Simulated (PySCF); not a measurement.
**Molecular dynamics of ZnH2O**

System: ZnH2O.
Method: HF/6-31G*, RHF (PySCF 2.14.0).

The geometry comes from this level: PBE0-D4/def2-TZVP.

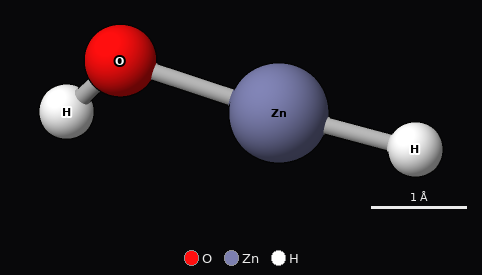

Figure 1. The starting structure (ball-and-stick view, seen at a tilt). Sticks mark near contacts.

**The input (calc.py)**
```python
# [OH][ZnH]
import numpy
import pyscf.grad
from pyscf import gto, scf
from ase import units
from ase.md.velocitydistribution import MaxwellBoltzmannDistribution, Stationary, ZeroRotation
from ase.md.langevin import Langevin
from pyscf.pbc.tools.pyscf_ase import PySCF, ase_atoms_to_pyscf
from ase.io import read

atoms = read('start.xyz')

system = gto.M(
    atom=ase_atoms_to_pyscf(atoms),
    verbose=3,
    charge=0,
    basis='6-31g*',
    max_memory=1860,
)

myscf = scf.RHF(system)
myscf = myscf.density_fit(auxbasis='def2-universal-jkfit')
myscf.damp = 0.6
myscf.max_cycle = 100
myscf.diis_start_cycle = 8
atoms.calc = PySCF(method=myscf)

e_ev = atoms.get_potential_energy()
print('energy %.6f eV' % e_ev)
rng = numpy.random.RandomState(966)
MaxwellBoltzmannDistribution(atoms, temperature_K=800, rng=rng)
Stationary(atoms)
ZeroRotation(atoms)
dyn = Langevin(atoms, 0.25 * units.fs, temperature_K=800, friction=0.01 / units.fs, rng=rng, fixcm=False, trajectory='md.traj', logfile='-')
dyn.run(15)
print(atoms.get_positions().round(5))
```

**File start.xyz**
```
4

O      0.383200    -0.976300     0.546000
Zn     0.072800     0.593300    -0.221100
H     -0.305200    -1.640400     0.498600
H     -0.095300     1.963200    -0.843900
```

Command:
```bash
OMP_NUM_THREADS=1 python calc.py
```

**The program's output**
```
converged SCF energy = -1853.50253570649
energy -50436.372988 eV
Time[ps]      Etot[eV]     Epot[eV]     Ekin[eV]    T[K]
converged SCF energy = -1853.50253570649
--------------- DFRHF_Scanner gradients ---------------
         x                y                z
0 O     0.0130140226     0.0069466078     0.0031341039
1 Zn    -0.0038582224     0.0094600736    -0.0055259404
2 H    -0.0109352363    -0.0072544364    -0.0020675011
3 H     0.0017794361    -0.0091522449     0.0044593376
----------------------------------------------
0.0000      -50436.0435  -50436.3730       0.3295   637.2
converged SCF energy = -1853.50279397413
--------------- DFRHF_Scanner gradients ---------------
         x                y                z
0 O     0.0013071152    -0.0052096863     0.0028016118
1 Zn    -0.0037577537     0.0077280019    -0.0050141711
2 H     0.0009462451     0.0046275199    -0.0014119628
3 H     0.0015043934    -0.0071458355     0.0036245222
----------------------------------------------
0.0003      -50436.0451  -50436.3800       0.3349   647.7
converged SCF energy = -1853.50250778939
--------------- DFRHF_Scanner gradients ---------------
         x                y                z
0 O    -0.0119837224    -0.0188516033     0.0023750591
1 Zn    -0.0036409064     0.0060780029    -0.0045654281
2 H     0.0144043565     0.0179703743    -0.0006534234
3 H     0.0012202723    -0.0051967740     0.0028437924
----------------------------------------------
0.0005      -50436.0339  -50436.3722       0.3383   654.3
converged SCF energy = -1853.50170777372
--------------- DFRHF_Scanner gradients ---------------
         x                y                z
0 O    -0.0257489666    -0.0328057692     0.0018784488
1 Zn    -0.0034536059     0.0042870332    -0.0040656438
2 H     0.0283025339     0.0316528341     0.0001483076
3 H     0.0009000386    -0.0031340980     0.0020388874
----------------------------------------------
0.0007      -50436.0250  -50436.3505       0.3255   629.5
converged SCF energy = -1853.50051113326
--------------- DFRHF_Scanner gradients ---------------
         x                y                z
0 O    -0.0392326318    -0.0463143137     0.0013693477
1 Zn    -0.0032005529     0.0023897590    -0.0035431160
2 H     0.0418797044     0.0449493537     0.0009262466
3 H     0.0005534802    -0.0010247990     0.0012475218
----------------------------------------------
0.0010      -50436.0083  -50436.3179       0.3095   598.7
converged SCF energy = -1853.49913301172
--------------- DFRHF_Scanner gradients ---------------
         x                y                z
0 O    -0.0513851892    -0.0583384953     0.0009034663
1 Zn    -0.0028594392     0.0002915517    -0.0029304735
2 H     0.0540721831     0.0568551362     0.0015927986
3 H     0.0001724453     0.0011918074     0.0004342086
----------------------------------------------
0.0013      -50436.0209  -50436.2804       0.2595   502.0
converged SCF energy = -1853.49778365153
--------------- DFRHF_Scanner gradients ---------------
         x                y                z
0 O    -0.0613781599    -0.0682252446     0.0004970630
1 Zn    -0.0024803821    -0.0018598379    -0.0022975289
2 H     0.0640879389     0.0666282928     0.0021811376
3 H    -0.0002293969     0.0034567897    -0.0003806716
----------------------------------------------
0.0015      -50436.0215  -50436.2437       0.2222   429.8
converged SCF energy = -1853.49689485746
--------------- DFRHF_Scanner gradients ---------------
         x                y                z
0 O    -0.0670293505    -0.0737900936     0.0002226783
1 Zn    -0.0020906091    -0.0038678129    -0.0017430561
2 H     0.0697313549     0.0721350481     0.0026038114
3 H    -0.0006113953     0.0055228583    -0.0010834335
----------------------------------------------
0.0018      -50436.0311  -50436.2195       0.1884   364.5
converged SCF energy = -1853.4965549388
--------------- DFRHF_Scanner gradients ---------------
         x                y                z
0 O    -0.0684764319    -0.0751442510     0.0001074146
1 Zn    -0.0017102112    -0.0057405041    -0.0012765023
2 H     0.0711536593     0.0734901032     0.0028414041
3 H    -0.0009670162     0.0073946518    -0.0016723163
----------------------------------------------
0.0020      -50436.0225  -50436.2102       0.1877   363.1
converged SCF energy = -1853.4967372947
--------------- DFRHF_Scanner gradients ---------------
         x                y                z
0 O    -0.0660775486    -0.0726237237     0.0002208466
1 Zn    -0.0013197330    -0.0076198946    -0.0008317690
2 H     0.0687095876     0.0710344243     0.0028157565
3 H    -0.0013123061     0.0092091940    -0.0022048341
----------------------------------------------
0.0022      -50436.0205  -50436.2152       0.1947   376.6
converged SCF energy = -1853.49751979211
--------------- DFRHF_Scanner gradients ---------------
         x                y                z
0 O    -0.0590121607    -0.0654668071     0.0006362611
1 Zn    -0.0008634360    -0.0095122080    -0.0003719294
2 H     0.0615439096     0.0639975714     0.0024376256
3 H    -0.0016683129     0.0109814437    -0.0027019573
----------------------------------------------
0.0025      -50436.0067  -50436.2365       0.2298   444.4
converged SCF energy = -1853.49861165216
--------------- DFRHF_Scanner gradients ---------------
         x                y                z
0 O    -0.0484330005    -0.0548016325     0.0012693012
1 Zn    -0.0003762902    -0.0114415835     0.0000966148
2 H     0.0508413394     0.0534933262     0.0018118848
3 H    -0.0020320486     0.0127498898    -0.0031778008
----------------------------------------------
0.0028      -50435.9906  -50436.2662       0.2756   533.0
converged SCF energy = -1853.49962213388
--------------- DFRHF_Scanner gradients ---------------
         x                y                z
0 O    -0.0363369098    -0.0426583452     0.0019906084
1 Zn     0.0001596338    -0.0134398626     0.0005832050
2 H     0.0385960613     0.0415418284     0.0010740132
3 H    -0.0024187853     0.0145563794    -0.0036478266
----------------------------------------------
0.0030      -50435.9864  -50436.2937       0.3073   594.3
converged SCF energy = -1853.50040397198
--------------- DFRHF_Scanner gradients ---------------
         x                y                z
0 O    -0.0232498762    -0.0296429195     0.0028540747
1 Zn     0.0006676675    -0.0152367898     0.0009660550
2 H     0.0253658714     0.0286485476     0.0002232292
3 H    -0.0027836627     0.0162311617    -0.0040433589
----------------------------------------------
0.0032      -50435.9808  -50436.3150       0.3342   646.4
converged SCF energy = -1853.50082678465
--------------- DFRHF_Scanner gradients ---------------
         x                y                z
0 O    -0.0100588063    -0.0165408382     0.0037712455
1 Zn     0.0011465803    -0.0167808060     0.0012434338
2 H     0.0120166143     0.0156800296    -0.0006949667
3 H    -0.0031043883     0.0176416146    -0.0043197125
----------------------------------------------
0.0035      -50435.9915  -50436.3265       0.3350   647.9
converged SCF energy = -1853.50080978236
--------------- DFRHF_Scanner gradients ---------------
         x                y                z
0 O     0.0026775750    -0.0039922378     0.0047095572
1 Zn     0.0015890102    -0.0180019071     0.0013951688
2 H    -0.0008801554     0.0031722402    -0.0016008550
3 H    -0.0033864297     0.0188219047    -0.0045038710
----------------------------------------------
0.0037      -50435.9908  -50436.3260       0.3352   648.3
[[ 0.37953 -0.97639  0.55841]
 [ 0.07595  0.59148 -0.22466]
 [-0.3074  -1.6229   0.5011 ]
 [-0.19048  2.12515 -0.75185]]
```

**Trajectory as extended XYZ (Å, eV, eV/Å), 16 frames, from step=0 to step=15**
```
4
Properties=species:S:1:pos:R:3:forces:R:3 step=0 time_fs=0.0 energy=-50436.37299
O     0.3832   -0.9763    0.5460   -0.6692  -0.3572  -0.1612
Zn    0.0728    0.5933   -0.2211    0.1984  -0.4865   0.2842
H    -0.3052   -1.6404    0.4986    0.5623   0.3730   0.1063
H    -0.0953    1.9632   -0.8439   -0.0915   0.4706  -0.2293
4
Properties=species:S:1:pos:R:3:forces:R:3 step=1 time_fs=0.2 energy=-50436.38002
O     0.3825   -0.9772    0.5465   -0.0672   0.2679  -0.1441
Zn    0.0730    0.5932   -0.2213    0.1932  -0.3974   0.2578
H    -0.2961   -1.6300    0.5001   -0.0487  -0.2380   0.0726
H    -0.1007    1.9735   -0.8377   -0.0774   0.3675  -0.1864
4
Properties=species:S:1:pos:R:3:forces:R:3 step=2 time_fs=0.5 energy=-50436.37223
O     0.3817   -0.9781    0.5470    0.6162   0.9694  -0.1221
Zn    0.0732    0.5931   -0.2216    0.1872  -0.3125   0.2348
H    -0.2865   -1.6197    0.5012   -0.7407  -0.9241   0.0336
H    -0.1064    1.9838   -0.8313   -0.0627   0.2672  -0.1462
4
Properties=species:S:1:pos:R:3:forces:R:3 step=3 time_fs=0.8 energy=-50436.35046
O     0.3808   -0.9789    0.5475    1.3241   1.6869  -0.0966
Zn    0.0734    0.5931   -0.2218    0.1776  -0.2204   0.2091
H    -0.2778   -1.6101    0.5025   -1.4554  -1.6277  -0.0076
H    -0.1128    1.9944   -0.8254   -0.0463   0.1612  -0.1048
4
Properties=species:S:1:pos:R:3:forces:R:3 step=4 time_fs=1.0 energy=-50436.31790
O     0.3799   -0.9795    0.5481    2.0174   2.3816  -0.0704
Zn    0.0737    0.5929   -0.2221    0.1646  -0.1229   0.1822
H    -0.2700   -1.6016    0.5040   -2.1535  -2.3114  -0.0476
H    -0.1198    2.0054   -0.8192   -0.0285   0.0527  -0.0641
4
Properties=species:S:1:pos:R:3:forces:R:3 step=5 time_fs=1.2 energy=-50436.28040
O     0.3790   -0.9799    0.5486    2.6423   2.9999  -0.0465
Zn    0.0739    0.5927   -0.2225    0.1470  -0.0150   0.1507
H    -0.2635   -1.5948    0.5057   -2.7805  -2.9236  -0.0819
H    -0.1269    2.0168   -0.8137   -0.0089  -0.0613  -0.0223
4
Properties=species:S:1:pos:R:3:forces:R:3 step=6 time_fs=1.5 energy=-50436.24368
O     0.3783   -0.9802    0.5491    3.1562   3.5083  -0.0256
Zn    0.0741    0.5926   -0.2227    0.1275   0.0956   0.1181
H    -0.2585   -1.5895    0.5067   -3.2955  -3.4262  -0.1122
H    -0.1341    2.0285   -0.8089    0.0118  -0.1778   0.0196
4
Properties=species:S:1:pos:R:3:forces:R:3 step=7 time_fs=1.8 energy=-50436.21949
O     0.3778   -0.9804    0.5498    3.4468   3.7944  -0.0115
Zn    0.0744    0.5925   -0.2230    0.1075   0.1989   0.0896
H    -0.2559   -1.5865    0.5067   -3.5857  -3.7093  -0.1339
H    -0.1409    2.0397   -0.8037    0.0314  -0.2840   0.0557
4
Properties=species:S:1:pos:R:3:forces:R:3 step=8 time_fs=2.0 energy=-50436.21024
O     0.3774   -0.9803    0.5507    3.5212   3.8641  -0.0055
Zn    0.0746    0.5924   -0.2232    0.0879   0.2952   0.0656
H    -0.2558   -1.5854    0.5062   -3.6589  -3.7790  -0.1461
H    -0.1473    2.0505   -0.7977    0.0497  -0.3802   0.0860
4
Properties=species:S:1:pos:R:3:forces:R:3 step=9 time_fs=2.2 energy=-50436.21521
O     0.3772   -0.9801    0.5516    3.3978   3.7345  -0.0114
Zn    0.0749    0.5922   -0.2234    0.0679   0.3918   0.0428
H    -0.2578   -1.5859    0.5057   -3.5332  -3.6527  -0.1448
H    -0.1531    2.0615   -0.7912    0.0675  -0.4736   0.1134
4
Properties=species:S:1:pos:R:3:forces:R:3 step=10 time_fs=2.5 energy=-50436.23650
O     0.3772   -0.9797    0.5525    3.0345   3.3664  -0.0327
Zn    0.0751    0.5920   -0.2237    0.0444   0.4891   0.0191
H    -0.2622   -1.5889    0.5054   -3.1647  -3.2909  -0.1253
H    -0.1594    2.0723   -0.7848    0.0858  -0.5647   0.1389
4
Properties=species:S:1:pos:R:3:forces:R:3 step=11 time_fs=2.8 energy=-50436.26621
O     0.3774   -0.9791    0.5534    2.4905   2.8180  -0.0653
Zn    0.0752    0.5919   -0.2239    0.0193   0.5884  -0.0050
H    -0.2691   -1.5936    0.5048   -2.6144  -2.7507  -0.0932
H    -0.1658    2.0834   -0.7787    0.1045  -0.6556   0.1634
4
Properties=species:S:1:pos:R:3:forces:R:3 step=12 time_fs=3.0 energy=-50436.29371
O     0.3777   -0.9785    0.5546    1.8685   2.1936  -0.1024
Zn    0.0754    0.5917   -0.2241   -0.0082   0.6911  -0.0300
H    -0.2771   -1.5995    0.5038   -1.9847  -2.1362  -0.0552
H    -0.1727    2.0948   -0.7727    0.1244  -0.7485   0.1876
4
Properties=species:S:1:pos:R:3:forces:R:3 step=13 time_fs=3.2 energy=-50436.31498
O     0.3782   -0.9779    0.5557    1.1956   1.5243  -0.1468
Zn    0.0756    0.5915   -0.2244   -0.0343   0.7835  -0.0497
H    -0.2866   -1.6065    0.5027   -1.3044  -1.4732  -0.0115
H    -0.1791    2.1059   -0.7663    0.1431  -0.8346   0.2079
4
Properties=species:S:1:pos:R:3:forces:R:3 step=14 time_fs=3.5 energy=-50436.32649
O     0.3787   -0.9771    0.5570    0.5172   0.8506  -0.1939
Zn    0.0758    0.5915   -0.2245   -0.0590   0.8629  -0.0639
H    -0.2971   -1.6141    0.5019   -0.6179  -0.8063   0.0357
H    -0.1850    2.1161   -0.7592    0.1596  -0.9072   0.2221
4
Properties=species:S:1:pos:R:3:forces:R:3 step=15 time_fs=3.8 energy=-50436.32602
O     0.3795   -0.9764    0.5584   -0.1377   0.2053  -0.2422
Zn    0.0760    0.5915   -0.2247   -0.0817   0.9257  -0.0717
H    -0.3074   -1.6229    0.5011    0.0453  -0.1631   0.0823
H    -0.1905    2.1252   -0.7519    0.1741  -0.9679   0.2316
```

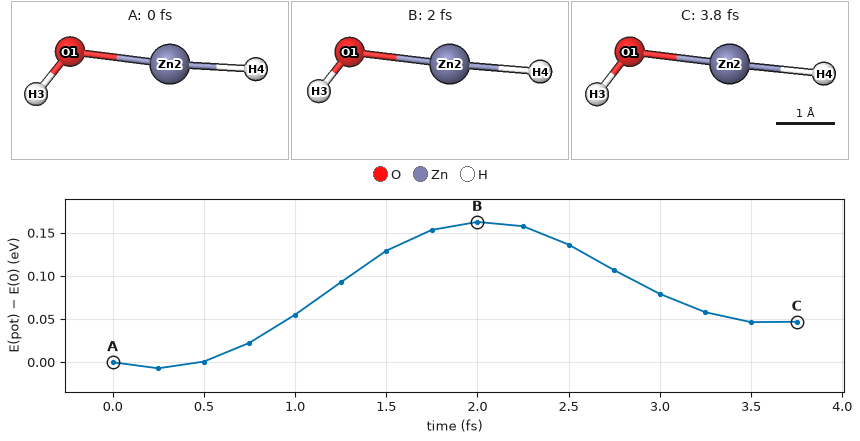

Figure 2. Frames of the molecular dynamics (ball-and-stick, seen at a tilt) above the curves, on which the letters mark them. The trajectory kept here has 16 frames over 3.75 fs. The potential energy ends 0.047 eV above its first value. After an unweighted best fit of the last frame on the first, the root-mean-square displacement is 0.07 Å.

**Key numbers**

```json
{"quantity": "outcome", "value": "finished"}
{"quantity": "trajectory", "value": "16 frames kept, 3.75 fs"}
{"quantity": "basis functions (step not recorded)", "value": "52"}
{"quantity": "hardware", "value": "1 thread of AMD EPYC 7571, 128 GiB of memory available, shared host"}
{"quantity": "wall time", "value": "29 s"}
{"quantity": "peak memory", "value": "0.16 GiB"}
```

Settings chosen away from the usual ones: tied set to false; damp set to 0.6. So short a trajectory is not equilibrated.
